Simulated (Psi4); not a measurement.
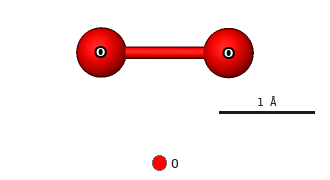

Fig. 1: The structure as given in the input (ball-and-stick view, seen on its broad side).

# Geometry relaxation of O$_{2}$ (charge −1) (part 1 of 3)

System: O$_{2}$ (superoxide), charge −1, multiplicity 2.
Method: B97-D/6-311++G(3df,3pd), UKS (Psi4 1.11).

The geometry comes from this level: GFN2-xTB.

### What the program printed
```
gradient() will perform analytic gradient computation.

   => Loading Basis Set <=

    Name: 6-311++G(3DF,3PD)
    Role: ORBITAL
    Keyword: BASIS

   => B97-D: Empirical Dispersion <=

        s6 =       1.250000
    alpha6 =      20.000000
       sr6 =       1.100000

         ---------------------------------------------------------
                                   SCF
                              UKS Reference
                        1 Threads,   1525 MiB Core
         ---------------------------------------------------------

  ==> Geometry <==

    Molecular point group: d2h
    Full point group: D_inf_h

    Geometry (in Angstrom), charge = -1, multiplicity = 2:

       Center              X                  Y                   Z               Mass
    ------------   -----------------  -----------------  -----------------  -----------------
         O            0.000000000000     0.000000000000    -0.670740000000    15.994914619570
         O            0.000000000000     0.000000000000     0.670740000000    15.994914619570

  Running in d2h symmetry.

  Rotational constants: A = ************  B =      1.17132  C =      1.17132 [cm^-1]
  Rotational constants: A = ************  B =  35115.33892  C =  35115.33892 [MHz]
  Nuclear repulsion =   25.246251515400900

  Charge       = -1
  Multiplicity = 2
  Electrons    = 17
  Nalpha       = 9
  Nbeta        = 8

  ==> Algorithm <==

  SCF Algorithm Type is DF.
  DIIS enabled.
  MOM disabled.
  Fractional occupation disabled.
  Guess Type is SAD.
  Energy threshold   = 1.00e-08
  Density threshold  = 1.00e-08
  Integral threshold = 1.00e-12

  ==> Primary Basis <==

  -AO BASIS SET INFORMATION:
    Name                   = 6-311++G(3DF,3PD)
    Blend                  = 6-311++G(3DF,3PD)
    Total number of shells = 26
    Number of primitives   = 44
    Number of AO           = 90
    Number of SO           = 78
    Maximum AM             = 3
    Spherical Harmonics    = TRUE

  -Contraction Scheme:
    Atom   Type   All Primitives // Shells:
   ------ ------ --------------------------
       1     O     12s 6p 3d 1f // 5s 4p 3d 1f
       2     O     12s 6p 3d 1f // 5s 4p 3d 1f

  ==> DFT Potential <==

   => LibXC <=

    Version 7.1.2

   => Composite Functional: B97-D <=

    B97-D GGA Exchange-Correlation Functional

    Deriv               =              1
    GGA                 =           TRUE
    Meta                =          FALSE

    Exchange Hybrid     =          FALSE
    MP2 Hybrid          =          FALSE

   => Exchange-Correlation Functionals <=

    1.0000       Becke 97-D

   => LibXC Density Thresholds  <==

    XC_GGA_XC_B97_D:  1.00E-14

   => XC_GGA_XC_B97_D Functional <=

    Becke 97-D
    GGA   =           TRUE
    Meta  =          FALSE
    LRC   =          FALSE
    Alpha =   1.000000E+00
    Omega =   0.000000E+00

   => Molecular Quadrature <=

    Radial Scheme          =       TREUTLER
    Pruning Scheme         =           NONE
    Nuclear Scheme         =       TREUTLER

    Blocking Scheme        =         OCTREE
    BS radius alpha        =              1
    Pruning alpha          =              1
    Radial Points          =             75
    Spherical Points       =            302
    Total Points           =          44186
    Total Blocks           =            400
    Max Points             =            256
    Max Functions          =             78
    Weights Tolerance      =       1.00E-15

   => Loading Basis Set <=

    Name: CC-PVQZ-JKFIT
    Role: JKFIT
    Keyword: DF_BASIS_SCF

  ==> Integral Setup <==

  DFHelper Memory: AOs need 0.011 GiB; user supplied 1.029 GiB.
  SCF_SUBTYPE=INCORE selected. In-core MEM_DF algorithm will be used.
  Using in-core AOs.

  ==> MemDFJK: Density-Fitted J/K Matrices <==

    J tasked:                   Yes
    K tasked:                    No
    wK tasked:                   No
    Memory [MiB]:              1053
    Algorithm:                 Core
    Schwarz Cutoff:           1E-12
    Mask sparsity (%):       0.0000
    Fitting Condition:        1E-10

   => Auxiliary Basis Set <=

  -AO BASIS SET INFORMATION:
    Name                   = CC-PVQZ-JKFIT
    Blend                  = CC-PVQZ-JKFIT
    Total number of shells = 56
    Number of primitives   = 56
    Number of AO           = 284
    Number of SO           = 212
    Maximum AM             = 5
    Spherical Harmonics    = TRUE

  -Contraction Scheme:
    Atom   Type   All Primitives // Shells:
   ------ ------ --------------------------
       1     O     10s 7p 5d 3f 2g 1h // 10s 7p 5d 3f 2g 1h
       2     O     10s 7p 5d 3f 2g 1h // 10s 7p 5d 3f 2g 1h

  Cached 100.0% of DFT collocation blocks in 0.089 [GiB].

  Minimum eigenvalue in the overlap matrix is 1.6970735557E-03.
  Reciprocal condition number of the overlap matrix is 4.0966317525E-04.
    Using symmetric orthogonalization.

  ==> Pre-Iterations <==

  SCF Guess: Superposition of Atomic Densities via on-the-fly atomic UHF (no occupation information).

   -------------------------
    Irrep   Nso     Nmo
   -------------------------
     Ag        17      17
     B1g        4       4
     B2g        9       9
     B3g        9       9
     Au         4       4
     B1u       17      17
     B2u        9       9
     B3u        9       9
   -------------------------
    Total      78      78
   -------------------------

  ==> Iterations <==

                           Total Energy        Delta E     RMS |[F,P]|

   @DF-UKS iter SAD:  -149.79990343291033   -1.49800e+02   0.00000e+00
   @DF-UKS iter   1:  -150.13455209683252   -3.34649e-01   2.08484e-02 ADIIS/DIIS
   @DF-UKS iter   2:  -149.25860218575178    8.75950e-01   5.00816e-02 ADIIS/DIIS
   @DF-UKS iter   3:  -150.30464980533847   -1.04605e+00   5.38650e-03 ADIIS/DIIS
   @DF-UKS iter   4:  -150.31303133277066   -8.38153e-03   5.27288e-04 ADIIS/DIIS
   @DF-UKS iter   5:  -150.31312378827482   -9.24555e-05   1.74510e-04 ADIIS/DIIS
   @DF-UKS iter   6:  -150.31313440135978   -1.06131e-05   2.50858e-05 DIIS
   @DF-UKS iter   7:  -150.31313466833535   -2.66976e-07   2.81347e-06 DIIS
   @DF-UKS iter   8:  -150.31313467278230   -4.44695e-09   3.73420e-07 DIIS
   @DF-UKS iter   9:  -150.31313467284733   -6.50289e-11   2.13771e-08 DIIS
   @DF-UKS iter  10:  -150.31313467284761   -2.84217e-13   3.73119e-09 DIIS
  Energy and wave function converged.

  ==> Post-Iterations <==

   Electrons on quadrature grid:
      Nalpha   =    8.9999995243 ; deviation = -4.757e-07
      Nbeta    =    7.9999997764 ; deviation = -2.236e-07
      Ntotal   =   16.9999993007 ; deviation = -6.993e-07

   @Spin Contamination Metric:   5.500908917E-03
   @S^2 Expected:                7.500000000E-01
   @S^2 Observed:                7.555009089E-01
   @S   Expected:                5.000000000E-01
   @S   Observed:                5.000000000E-01

    Orbital Energies [Eh]
    ---------------------

    Alpha Occupied:

       1B1u  -18.499863     1Ag   -18.499817     2Ag    -0.734292
       2B1u   -0.410002     3Ag    -0.116856     1B3u   -0.097356
       1B2u   -0.062708     1B2g    0.080452     1B3g    0.117343

    Alpha Virtual:

       3B1u    0.267423     4Ag     0.295215     2B3u    0.339419
       2B2u    0.343338     2B3g    0.394545     2B2g    0.395811
       5Ag     0.401415     4B1u    0.413079     5B1u    0.516753
       1B1g    0.907776     6Ag     0.907982     3B3u    1.056660
       3B2u    1.070571     6B1u    1.105949     7Ag     1.107607
       1Au     1.173229     7B1u    1.173667     4B3u    1.188248
       4B2u    1.210145     3B2g    1.222217     3B3g    1.240230
       8Ag     1.325602     8B1u    1.372243     4B2g    1.590286
       4B3g    1.602882     9Ag     1.914104     9B1u    2.534554
      10Ag     3.176824     5B3u    3.222917     5B2u    3.247672
       2B1g    3.476176    11Ag     3.477591     2Au     3.574754
      10B1u    3.574865     5B2g    3.771282     5B3g    3.800622
      11B1u    4.058421     6B3u    4.757577     6B2u    4.784265
      12Ag     4.831148     3B1g    4.831274    13Ag     4.909840
       7B3u    5.119514     7B2u    5.120066     6B2g    5.134433
       6B3g    5.169808     8B3u    5.204659     8B2u    5.240728
      12B1u    5.251302     7B2g    5.251680     7B3g    5.252183
       3Au     5.647626    13B1u    5.648741    14Ag     5.874120
       8B2g    6.538042     8B3g    6.565804    14B1u    7.725814
       9B3u   14.212791    15Ag    14.241701     9B2u   14.245694
       4B1g   14.286150    16Ag    14.293702     4Au    14.362302
      15B1u   14.362345     9B2g   14.671702     9B3g   14.705035
      16B1u   15.599186    17Ag    49.904863    17B1u   50.148975

    Beta Occupied:

       1B1u  -18.491290     1Ag   -18.491260     2Ag    -0.705627
       2B1u   -0.373128     3Ag    -0.096222     1B2u   -0.047461
       1B3u   -0.040051     1B3g    0.135966

    Beta Virtual:

       1B2g    0.148811     3B1u    0.272083     4Ag     0.297537
       2B3u    0.348660     2B2u    0.350748     2B3g    0.400063
       2B2g    0.400890     5Ag     0.405512     4B1u    0.436798
       5B1u    0.516820     1B1g    0.912180     6Ag     0.912441
       3B3u    1.065913     3B2u    1.069405     7Ag     1.112137
       6B1u    1.117261     1Au     1.183612     7B1u    1.183902
       4B2u    1.217849     4B3u    1.221939     3B3g    1.247557
       3B2g    1.257450     8Ag     1.345668     8B1u    1.381461
       4B2g    1.601131     4B3g    1.602961     9Ag     1.921804
       9B1u    2.550599    10Ag     3.198662     5B3u    3.253961
       5B2u    3.254654     2B1g    3.516743    11Ag     3.520027
       2Au     3.616974    10B1u    3.620238     5B3g    3.812097
       5B2g    3.817110    11B1u    4.080154     6B2u    4.796040
       6B3u    4.806616     3B1g    4.857779    12Ag     4.859502
      13Ag     4.929738     7B2u    5.163744     7B3u    5.164171
       6B3g    5.193993     6B2g    5.216597     8B2u    5.257647
       8B3u    5.271371    12B1u    5.280266     7B3g    5.293704
       7B2g    5.294114     3Au     5.677585    13B1u    5.679477
      14Ag     5.897367     8B3g    6.574697     8B2g    6.577048
      14B1u    7.745190     9B2u   14.272455    15Ag    14.292000
       9B3u   14.306698     4B1g   14.371308    16Ag    14.384269
       4Au    14.447467    15B1u   14.456161     9B3g   14.731826
       9B2g   14.765592    16B1u   15.646631    17Ag    49.926515
      17B1u   50.170297

    Final Occupation by Irrep:
             Ag   B1g   B2g   B3g    Au   B1u   B2u   B3u
    DOCC [     3,    0,    0,    1,    0,    2,    1,    1 ]
    SOCC [     0,    0,    1,    0,    0,    0,    0,    0 ]
    NA   [     3,    0,    1,    1,    0,    2,    1,    1 ]
    NB   [     3,    0,    0,    1,    0,    2,    1,    1 ]

  @DF-UKS Final Energy:  -150.31313467284761

   => Energetics <=

    Nuclear Repulsion Energy =             25.2462515154008997
    One-Electron Energy =                -262.6322330897614847
    Two-Electron Energy =                 104.2728415720104636
    DFT Exchange-Correlation Energy =     -17.1999920844094305
    Empirical Dispersion Energy =          -0.0000025860880757
    VV10 Nonlocal Energy =                  0.0000000000000000
    Total Energy =                       -150.3131346728476103

  UHF NO Occupations:
  HONO-2 :    1B3g 1.9996593
  HONO-1 :    1B3u 1.9982712
  HONO-0 :    1B2g 1.0000000
  LUNO+0 :    2B3u 0.0017288
  LUNO+1 :    2B3g 0.0003407
  LUNO+2 :    4 Ag 0.0002540
  LUNO+3 :    3B1u 0.0002338

Computation Completed

Properties will be evaluated at   0.000000,   0.000000,   0.000000 [a0]

Properties computed using the SCF density matrix

 Multipole Moments:

 ------------------------------------------------------------------------------------
     Multipole            Electronic (a.u.)      Nuclear  (a.u.)        Total (a.u.)
 ------------------------------------------------------------------------------------

 L = 1.  Multiply by 2.5417464519 to convert [e a0] to [Debye]
 Dipole X            :          0.0000000            0.0000000            0.0000000
 Dipole Y            :          0.0000000            0.0000000            0.0000000
 Dipole Z            :          0.0000000            0.0000000            0.0000000
 Magnitude           :                                                    0.0000000

 ------------------------------------------------------------------------------------

	total time  =          3 seconds =       0.05 minutes

         ------------------------------------------------------------
                                   SCF GRAD
         ------------------------------------------------------------

  ==> Geometry <==

    Molecular point group: d2h
    Full point group: D_inf_h

    Geometry (in Angstrom), charge = -1, multiplicity = 2:

       Center              X                  Y                   Z               Mass
    ------------   -----------------  -----------------  -----------------  -----------------
         O            0.000000000000     0.000000000000    -0.670740000000    15.994914619570
         O            0.000000000000     0.000000000000     0.670740000000    15.994914619570

  Nuclear repulsion =   25.246251515400900

  ==> Basis Set <==

  -AO BASIS SET INFORMATION:
    Name                   = 6-311++G(3DF,3PD)
    Blend                  = 6-311++G(3DF,3PD)
    Total number of shells = 26
    Number of primitives   = 44
    Number of AO           = 90
    Number of SO           = 78
    Maximum AM             = 3
    Spherical Harmonics    = TRUE

  -Contraction Scheme:
    Atom   Type   All Primitives // Shells:
   ------ ------ --------------------------
       1     O     12s 6p 3d 1f // 5s 4p 3d 1f
       2     O     12s 6p 3d 1f // 5s 4p 3d 1f

  ==> DFJKGrad: Density-Fitted SCF Gradients <==

    Gradient:                    1
    J tasked:                  Yes
    K tasked:                   No
    wK tasked:                  No
    Integrals threads:           1
    Memory [MiB]:             1144
    Schwarz Cutoff:          1E-12
    Fitting Condition:       1E-10

   => Auxiliary Basis Set <=

  -AO BASIS SET INFORMATION:
    Name                   = CC-PVQZ-JKFIT
    Blend                  = CC-PVQZ-JKFIT
    Total number of shells = 56
    Number of primitives   = 56
    Number of AO           = 284
    Number of SO           = 212
    Maximum AM             = 5
    Spherical Harmonics    = TRUE

  -Contraction Scheme:
    Atom   Type   All Primitives // Shells:
   ------ ------ --------------------------
       1     O     10s 7p 5d 3f 2g 1h // 10s 7p 5d 3f 2g 1h
       2     O     10s 7p 5d 3f 2g 1h // 10s 7p 5d 3f 2g 1h

   => Molecular Quadrature <=

    Radial Scheme          =       TREUTLER
    Pruning Scheme         =           NONE
    Nuclear Scheme         =       TREUTLER

    Blocking Scheme        =         OCTREE
    BS radius alpha        =              1
    Pruning alpha          =              1
    Radial Points          =             75
    Spherical Points       =            302
    Total Points           =          44186
    Total Blocks           =            400
    Max Points             =            256
    Max Functions          =             78
    Weights Tolerance      =       1.00E-15

  -Nuclear Gradient:
     Atom            X                  Y                   Z
    ------   -----------------  -----------------  -----------------
       1        0.000000000000     0.000000000000     9.958956493420
       2        0.000000000000     0.000000000000    -9.958956493420

  -Core Hamiltonian Gradient:
     Atom            X                  Y                   Z
    ------   -----------------  -----------------  -----------------
       1        0.000000000000     0.000000000000   -18.188825413141
       2        0.000000000000     0.000000000000    18.188825413141
```

Cost: the Psi4 run behind this (2 atoms in its input) took 11 s of wall time on one thread of Intel Xeon Platinum 8259CL (Skylake/Cascade Lake). The host was shared with other jobs, which can slow a run.
